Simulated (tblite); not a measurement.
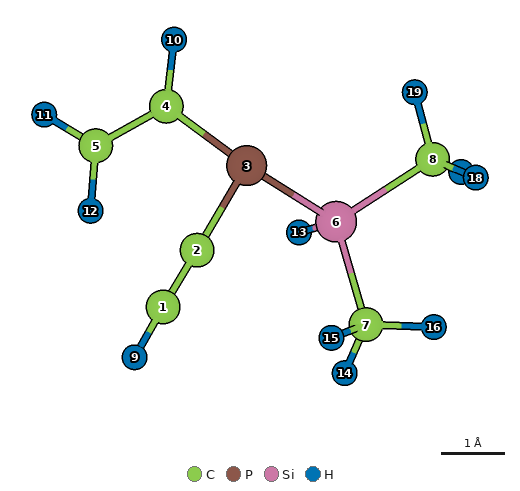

Starting structure of C6H11PSi. A ball-and-stick model, seen at a tilt.

Method: tblite, GFN2-xTB geometry optimisation, gas phase.

```xyz
19

C     1.9467    2.3620    1.1547
C     1.4265    1.2534    1.1155
P     0.6704   -0.3930    1.0650
C     1.9074   -1.5604    0.4409
C     2.8770   -1.0705   -0.3321
Si   -1.1074   -0.2696   -0.2721
C    -1.6638    1.5141   -0.2124
C    -2.5095   -1.2931    0.3726
H     2.3765    3.3296    1.1657
H     1.8851   -2.6336    0.7021
H     3.6611   -1.7048   -0.7511
H     2.8642   -0.0163   -0.5638
H    -0.7827   -0.6635   -1.6427
H    -1.5593    1.9235   -1.2372
H    -0.9835    2.1405    0.4137
H    -2.6943    1.5983    0.2011
H    -3.1608   -1.5617   -0.4934
H    -3.0842   -0.7141    1.0988
H    -2.0792   -2.2313    0.7974
```

Where does the relaxation end?

Answer. Over 221 geometry steps the energy falls by 0.773 eV. The atom that moves furthest after the best rigid fit is H15 (1.69 Å). Largest moves by element: H 1.69 Å, C 0.86 Å, P 0.48 Å, Si 0.34 Å. Some distances before and after: C2–P3 1.812 → 1.757 Å, Si6–C8 1.852 → 1.905 Å, P3–Si6 2.228 → 2.263 Å, Si6–C7 1.869 → 1.902 Å. Among the angles between lasting bonds that change: C4–P3–Si6 111.9° → 98.1°, C2–P3–Si6 107.4° → 97.4°, P3–C4–H10 122.1° → 112.9°. Among other motions, groups turn about Si6–C7 by about 60°, P3–Si6 by about 35°, Si6–C8 by about 35°.

Final geometry:

```xyz
19

C     2.1992    2.3516    0.3319
C     1.5709    1.3754    0.6486
P     0.6578    0.0225    1.2981
C     1.5916   -1.3667    0.6125
C     2.7889   -1.3084    0.0491
Si   -1.0236    0.0545   -0.2160
C    -2.0231    1.6268    0.1673
C    -2.0733   -1.5021    0.1068
H     2.7470    3.1875    0.0065
H     1.1023   -2.3214    0.7696
H     3.2999   -2.1941   -0.2931
H     3.2977   -0.3695   -0.0941
H    -0.5906    0.0684   -1.6273
H    -1.4096    2.5142    0.0473
H    -2.3902    1.6178    1.1895
H    -2.8799    1.7206   -0.4917
H    -2.9995   -1.4685   -0.4572
H    -2.3301   -1.5937    1.1586
H    -1.5454   -2.4052   -0.1836
```

After the run, drawn alike:

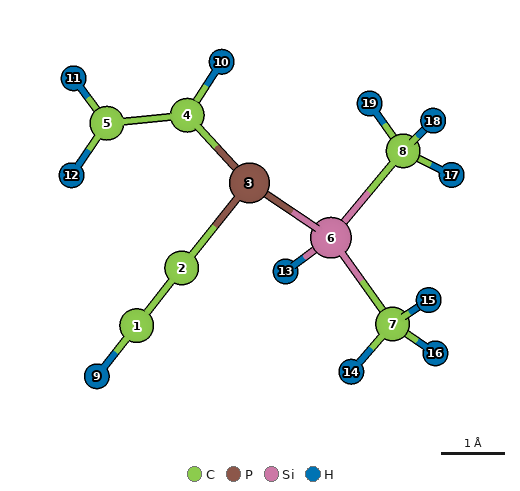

Cost: the GFN2-xTB geometry optimisation behind this (19 atoms in its input) took 3.5 s of wall time on one thread of Arm Neoverse N1, with a peak memory of 0.18 GiB. The host was shared with other jobs, which can slow a run.
